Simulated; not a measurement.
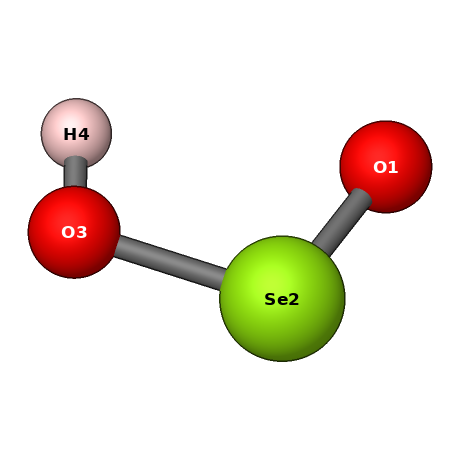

The questions are on Mulliken charges. Charge 0, doublet. The computed structure is the end point of a PBE-D4/def2-SVP optimisation. No frequency run is at hand to confirm it as a minimum. Level of theory: UKS PBE-D4/def2-SVP.

Give the Mulliken charges atom by atom.

```json
{"atom": "O1", "value (e)": "−0.43"}
{"atom": "Se2", "value (e)": "0.61"}
{"atom": "O3", "value (e)": "−0.37"}
{"atom": "H4", "value (e)": "0.19"}
```

Mulliken values depend strongly on the basis set and can even reverse the polarity of a bond.

Cost: the run behind this (4 atoms in its input) took 7 s (wall time) on 2 threads of Arm Neoverse V2. The host was shared, and the program was a development build.
